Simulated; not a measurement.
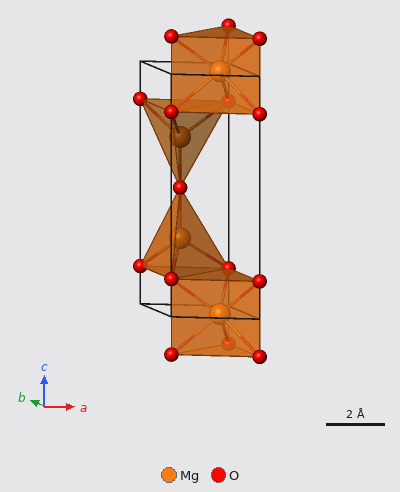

Figure 1. The structure as given in the input (polyhedral view of the cell of the calculation, seen slightly off an axis; polyhedra are completed across the faces of the cell).

## MgO: single-point calculation

MgO (P-6m2, 6 atoms in the cell), computed with DFT, PBE, plane waves, PAW, no spin polarisation.

The structure was made by a generator, so it may or may not be a known phase.

### Input file
```yaml
crystal:
  lattice:
    - [3.1207030231, 0.0, 0.0]
    - [-1.5603515115, 2.7026080957, 0.0]
    - [0.0, 0.0, 8.5596041418]
  atoms:
    - { symbol: Mg, position: [0.6666666667, 0.3333333333, 0.0] }
    - { symbol: Mg, position: [0.3333333333, 0.6666666667, 0.2915903451] }
    - { symbol: Mg, position: [0.3333333333, 0.6666666667, 0.7084096549] }
    - { symbol: O, position: [0.0, 0.0, 0.8444650449] }
    - { symbol: O, position: [0.0, 0.0, 0.1555349551] }
    - { symbol: O, position: [0.3333333333, 0.6666666667, 0.5] }
basis:
  ecutwfc: 420
kpoints:
  mp_grid: { grid: [12, 12, 6] }
hamiltonian:
  xc: pbe
scf:
  occupations: { method: tetrahedron }
output:
  forces: true
  eigenvalues: true
  stress: true
```

Hardware: 1 thread of Arm Neoverse V2, 24 GiB of memory available, shared host.

Command:
```bash
dft run input.yaml --threads 1 --pin off --max-ram 2560MiB --backend cpu --events-out ev --progress --plain --runs-dir out
```

### Output
```
Warning: output.forces, output.stress, relax.cell or npt_langevin: where a Kohn–Sham band that disperses or a degenerate level is filled in part under the method tetrahedron, the forces or the stress that this run publishes need not agree with its energy (scf.occupations.method in the input reference, under Limitations); prefer a smearing scheme for the forces or the stress
Engine: dft, aarch64-unknown-linux-gnu
Pseudopotentials: kind: paw
Pseudopotential: Mg, paw, valence charge 10, recommended cutoff 420 eV (normal), Mg.paw
Pseudopotential: O, paw, valence charge 6, recommended cutoff 420 eV (normal), O.paw
Functional definition: PBE
  parameter kappa = 0.804
  parameter beta = 0.06672455060314922
  exchange = pbe_x(kappa = kappa, mu = beta*pi^2/3)
  correlation = pbe_c(beta = beta)
Crystal: 6 atoms, lattice volume = 72.192 Å³
Basis set: ecut = 420 eV, 1385 PW (Γ), exchange–correlation on 48×48×120 points (8 copies of the dense FFT grid, shifted against one another)
Bands: 30, of which v1, the nominal top of the filled ones, is band 24 counted from 1 (23 counted from 0)
Symmetry: 12 space group operations
Space group: P-6m2 (ITA 187), of the structure as read, at distance tolerance 4.2e-5 Å
k-points: 76 of 864 (time reversal used)
Non-local potential: Mg, projectors of the file, l = 0: 3, l = 1: 2, l = 2: 1
Non-local potential: O, projectors of the file, l = 0: 2, l = 1: 2, l = 2: 1
PAW form: soft (Blöchl's): semilocal exchange-correlation on the pseudo side does not see the compensation charge
PAW one-centre angular grid: Mg, 110 points (default); XC on 64 Gauss nodes
PAW one-centre angular grid: O, 110 points (default); XC on 64 Gauss nodes
Initial density: superposition of atomic densities (neutral atoms: chi_scale 0, normalization atom), corrected by the library's trained network
Initial wavefunctions: pseudopotential atomic-orbital guess
Functional: x = pbe(κ = 0.804, μ = 0.2195149727645171), c = pbe(β = 0.06672455060314922)
SCF iter   1: F=—  HF=-7478.464490 eV  |F-HF|=—  |Δ(HF+E_count)|=         —  Δρ=9.48e-3  dr2=3.00e-1  ethr=1.77e-3  ⟨swp⟩=6.5  Hψ=10350  notcnv=0
preconditioner: auto → Kerker (q_TF=auto, 2.549 Å⁻¹)  [metal: no gap  n_scr=24 (ndim 8)  ℏωp=21.4 eV  f_vac=0.000]
SCF iter   2: F=—  HF=-7478.438272 eV  |F-HF|=—  |Δ(HF+E_count)|=   2.62e-2  Δρ=4.50e-3  dr2=1.24e-1  ethr=6.25e-4  ⟨swp⟩=1.9  Hψ=3098  notcnv=0  defer=95
SCF iter   3: F=—  HF=-7478.427236 eV  |F-HF|=—  |Δ(HF+E_count)|=   1.10e-2  Δρ=2.96e-3  dr2=9.61e-2  ethr=2.59e-4  ⟨swp⟩=1.9  Hψ=2346  notcnv=0  defer=112
SCF iter   4: F=—  HF=-7478.414077 eV  |F-HF|=—  |Δ(HF+E_count)|=   1.32e-2  Δρ=4.16e-3  dr2=1.25e-2  ethr=2.00e-4  ⟨swp⟩=2.1  Hψ=2514  notcnv=0  defer=112
SCF iter   5: F=—  HF=-7478.412256 eV  |F-HF|=—  |Δ(HF+E_count)|=   1.82e-3  Δρ=1.17e-3  dr2=2.43e-3  ethr=2.61e-5  ⟨swp⟩=2.1  Hψ=4006  notcnv=0  defer=108
SCF iter   6: F=—  HF=-7478.412411 eV  |F-HF|=—  |Δ(HF+E_count)|=   1.55e-4  Δρ=1.12e-3  dr2=2.47e-3  ethr=5.07e-6  ⟨swp⟩=2.0  Hψ=2644  notcnv=0  defer=108
SCF iter   7: F=—  HF=-7478.412015 eV  |F-HF|=—  |Δ(HF+E_count)|=   3.97e-4  Δρ=1.32e-4  dr2=1.57e-5  ethr=5.07e-6  ⟨swp⟩=2.2  Hψ=2637  notcnv=0  defer=108
SCF iter   8: F=—  HF=-7478.412057 eV  |F-HF|=—  |Δ(HF+E_count)|=   4.27e-5  Δρ=7.33e-5  dr2=9.70e-6  ethr=3.27e-8  ⟨swp⟩=3.0  Hψ=3773  notcnv=0  defer=108
SCF iter   9: F=—  HF=-7478.412058 eV  |F-HF|=—  |Δ(HF+E_count)|=   8.91e-7  Δρ=2.16e-5  dr2=7.94e-7  ethr=2.02e-8  ⟨swp⟩=2.3  Hψ=3027  notcnv=0  defer=108
SCF iter  10: F=-7478.412059 eV  HF=-7478.412059 eV  |F-HF|=2.28e-8  |Δ(HF+E_count)|=   7.19e-7  Δρ=5.54e-6  dr2=3.70e-8  ethr=2.08e-10  ⟨swp⟩=6.5  Hψ=10267  notcnv=0
SCF 1 converged in 10 iterations: F = -7478.412059 eV  dr2 = 3.70e-8
  greatest PAW one-centre occupation: 1.000 electrons in one spin orbital (limit 2), on the Mg atom at site 1 (counted from 0), in its partial waves of l = 0
```

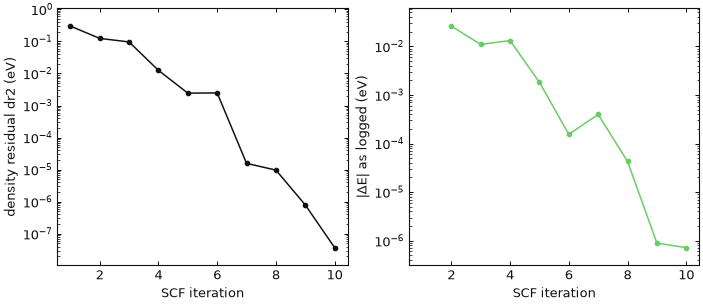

Figure 2. Convergence of the self-consistent field: density residual dr2 and size of the energy change against the SCF iteration. The residual falls almost steadily, with no more than small rises.

```
SCF converged after 10 iterations
Stability not checked: this state was not tested for a lower state beside it, because cold or Methfessel-Paxton smearing, or corrected tetrahedra, fill the levels in a way that the test cannot read (fill_not_monotonic; see scf.lower_state_search)
Free energy (F): -7478.412059 eV
Harris-Foulkes:  -7478.412059 eV  (|F-HF|=2.28e-8)
Internal energy: -7478.411936 eV  (E = F + TS)
E sigma→0 (E₀):  -7478.412059 eV
Entropy (-TS):   -0.000123 eV (-0.020 meV/atom)
Fermi energy:    8.158492 eV
--- Per-component energies (eV) ---
  E_band       = -1029.924193
  E_kinetic    = 757.201215
  E_local      = -5692.479779  (includes V_loc(G=0)·N_el)
  E_nonlocal   = 429.308192
  E_hartree    = 2031.495305
  E_xc         = -311.849990
  E_vxc        = -399.255310  (∫ρ·V_xc dr)
  E_paw        = -1349.650625  (= ΣΔE_a)
  E_vpaw       = -187.699256  (= ΣTr[D̂ρ^β])
  E_aug_tail   = 0.007282  (compensation charges beyond the density's cutoff)
  E_ewald      = -3342.443537
  E_smearing   = -0.000123  (= −TS)
  E_closure    = 0.000000  (closes the sum)
  Σ components = -7478.412059   (vs F -7478.412059, Δ=0.00e0)
--- Forces (eV/Å), atoms counted from 1 ---
  atom   1  Mg     0.00000000    -0.00000000    -0.00000000
  atom   2  Mg    -0.00000000     0.00000000    -0.00292081
  atom   3  Mg    -0.00000000     0.00000000     0.00292081
  atom   4  O      0.00000000    -0.00000000    -0.00071669
  atom   5  O      0.00000000    -0.00000000     0.00071669
  atom   6  O      0.00000000    -0.00000000    -0.00000000
  max |Σ_I F_I| component: 2.54e-17 eV/Å
--- Stress (GPa, compression-positive) ---
       -0.002923       0.000000      -0.000000
       -0.000000      -0.002923       0.000000
       -0.000000       0.000000      -0.000971
  P = ⅓ Tr σ = -0.0023 GPa (-0.023 kbar)
--- Band table (eV; the first three rows and the last of 76) ---
  k-point 0: bands = ["-69.2444", "-67.2652", "-67.2652", "-35.9921", "-35.9921", "-35.9882", "-34.0513", "-34.0513", "-34.0509", "-34.0509", "-33.9322", "-33.9256", "-12.4896", "-11.9620", "-8.1463", "0.5236", "2.4289", "3.4476", "3.4476", "3.7429", "3.7429", "5.0493", "7.0556", "8.1906", "8.1906", "9.9779", "11.2040", "14.1235", "15.4939", "18.3583"]
  k-point 1: bands = ["-69.2444", "-67.2652", "-67.2652", "-35.9921", "-35.9921", "-35.9882", "-34.0513", "-34.0513", "-34.0509", "-34.0509", "-33.9321", "-33.9257", "-12.4887", "-11.9633", "-8.1453", "0.4954", "2.5157", "3.4477", "3.4477", "3.7428", "3.7428", "4.8965", "7.2271", "8.1906", "8.1906", "9.7280", "11.4899", "13.8632", "15.6748", "18.3599"]
  k-point 2: bands = ["-69.2444", "-67.2652", "-67.2652", "-35.9921", "-35.9921", "-35.9882", "-34.0513", "-34.0513", "-34.0509", "-34.0509", "-33.9320", "-33.9258", "-12.4869", "-11.9659", "-8.1435", "0.4433", "2.7061", "3.4475", "3.4475", "3.7427", "3.7427", "4.6038", "7.5806", "8.1905", "8.1905", "9.3015", "12.0549", "13.3161", "15.9596", "18.3629"]
  k-point 75: bands = ["-69.2413", "-67.2620", "-67.2620", "-36.0173", "-36.0147", "-35.9813", "-34.0778", "-34.0774", "-34.0745", "-34.0741", "-33.9251", "-33.9191", "-11.7183", "-11.3539", "-7.6292", "0.9993", "1.0303", "1.6586", "1.7500", "1.8612", "3.5607", "5.6295", "6.3017", "6.4844", "11.1227", "12.1571", "13.0929", "14.0930", "14.4945", "16.0132"]
```

### Summary

```json
{"quantity": "outcome", "value": "converged"}
{"quantity": "space group (tolerance 0.01 Å)", "value": "P-6m2 (187)"}
{"quantity": "electrons treated", "value": "48"}
{"quantity": "free energy", "value": "−7478.4121 eV"}
{"quantity": "Fermi energy", "value": "8.158 eV"}
{"quantity": "gap on the k-point mesh", "value": "none (metallic)"}
{"quantity": "pressure", "value": "0.00 GPa"}
{"quantity": "largest force (length of the vector)", "value": "0.003 eV/Å"}
{"quantity": "wall time", "value": "12 s"}
{"quantity": "peak memory", "value": "0.36 GiB"}
```

Settings chosen away from the usual ones: scf.occupations.width removed; scf.occupations.method set to tetrahedron (from gaussian). Warnings of the run: forces and stress from tetrahedron occupations may miss the slope of the energy.
